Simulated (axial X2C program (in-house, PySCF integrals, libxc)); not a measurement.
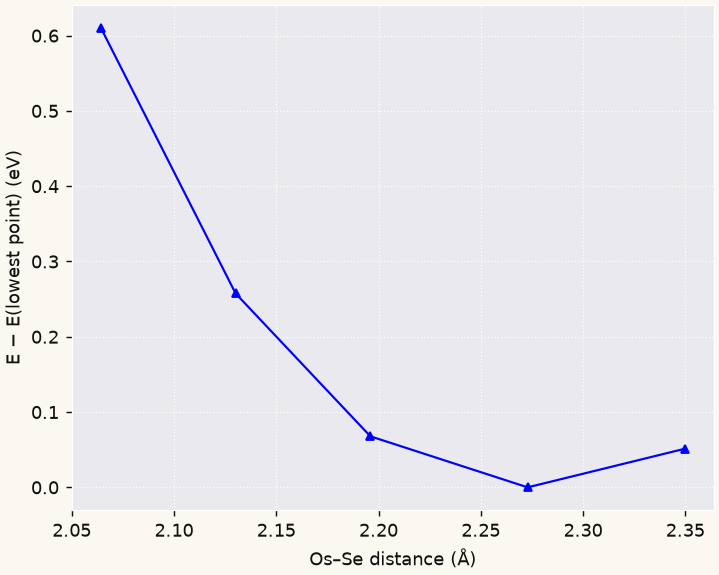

*Energy at 5 bond lengths, for one set of occupations held fixed; the line joins the points.*

The lowest point is at 2.27 Å; the points are too few or too rough near it for spectroscopic constants. The lowest point lies 4.40 eV below Os⁺ + Se.

# OsSe⁺: relativistic diatomic calculation

OsSe⁺, single determinant with M_S = 5/2 and |Λ| = 0. Computed at this level: BLYP, spin-free X2C-1e, Os dyall-cv3z, Se dyall-cv3z (cores contracted) (axial X2C program (in-house, PySCF integrals, libxc)).

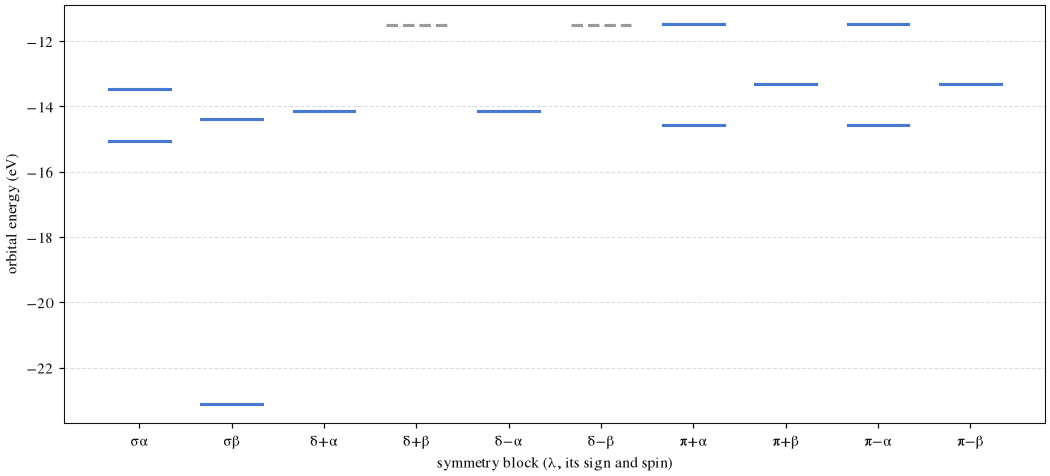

*Orbital energies near the frontier at 2.20 Å, filled (solid) and empty (dashed); a label such as π−α means λ = −1 and α spin.*

The highest filled orbital (π−α; 55 % Se p, 28 % Os d) lies at −11.46 eV, the lowest empty one (δ−β; 100 % Os d) at −11.50 eV.

These pictures come from the run below.

**Input file**
```
{"zs": [76, 34], "q": 1, "bas": ["dyall-cv3z", "dyall-cv3z"], "levels": ["PBE0", "HF", "BLYP"], "cc": true, "r0": 2.23, "thr": -2.0, "nmax": 90, "npts": 10, "nst": 2, "ntry": 6}
```

The line is the task of a batch: nuclear charges, charge, bases, the levels to run, a first guess of the distance and further settings. This report covers BLYP without spin-orbit coupling. The log is that of the reference distance 2.196 Å.

Launched within a batch (the task file carries these settings):
```bash
python <driver script> task.json out
```

**The program's output**
```
spin-free X2C-1e  BLYP
basis functions 280  fitting functions 1470  grid points 5802
iter        total energy     max residual
   1     -19686.497216026     3.51e-01
   2     -19686.506841634     1.76e-02
   3     -19686.502412007     3.43e-02
   4     -19686.507508351     5.93e-03
   5     -19686.507000246     7.00e-03
   6     -19686.509255700     2.66e-04
   7     -19686.509256582     8.30e-05
   8     -19686.509256898     3.10e-05
   9     -19686.509256952     9.51e-06
  10     -19686.509256955     2.94e-06
  11     -19686.509256955     1.09e-06
converged
one-electron -28259.87821818  Coulomb 8385.07232187  exact exchange 0.00000000  xc functional -434.37818442  nuclear repulsion 622.67482378
```

**The points of the curve**

```
R (Å)    E (hartree)  dipole (D; origin at the first atom, positive when the second is positive)  highest filled (eV)  lowest empty (eV)
2.064  −19686.489313                                                                        1.65               −11.33             −11.65
2.130  −19686.502283                                                                        1.72               −11.40             −11.57
2.196  −19686.509257                                                                        1.81               −11.46             −11.50
2.273  −19686.511747                                                                        1.93               −11.52             −11.41
2.350  −19686.509864                                                                        2.08               −11.58             −11.34
```

**Summary**

```
                    quantity                                                                 value
                     outcome                                                             converged
largest ⟨S²⟩ along the curve                                                                  8.76
                    hardware  1 thread of Arm Neoverse V1, 24 GiB of memory available, shared host
                   wall time                                                                 2.7 s
```

**Notes**

Caveats: 5 of the 10 points asked for were kept; at some distances an empty level lies below a filled one, since the occupations are held fixed.
